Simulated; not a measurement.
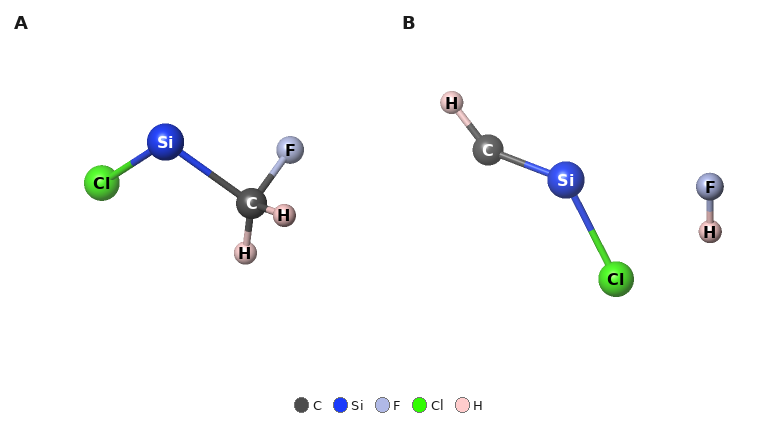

2 stationary structures of one formula. Geometries: PBE0-D4/def2-TZVP. Electronic energies: RHF-CCSD(T) (frozen core)/def2-TZVPP, without zero-point energy. No frequency run is at hand to confirm each as a minimum.

Rank them by energy, lowest first.

A is lowest (C1); B lies 49.9 kcal/mol above it (Cs).

Timing: of two timed runs behind this (CCSD(T)/def2-TZVPP; inputs of 6 atoms), the shorter took 58 s of wall time and the longer 1.7 min, on 2 threads of Intel Xeon Platinum 8175M. The hosts were shared, and the program was a development build.
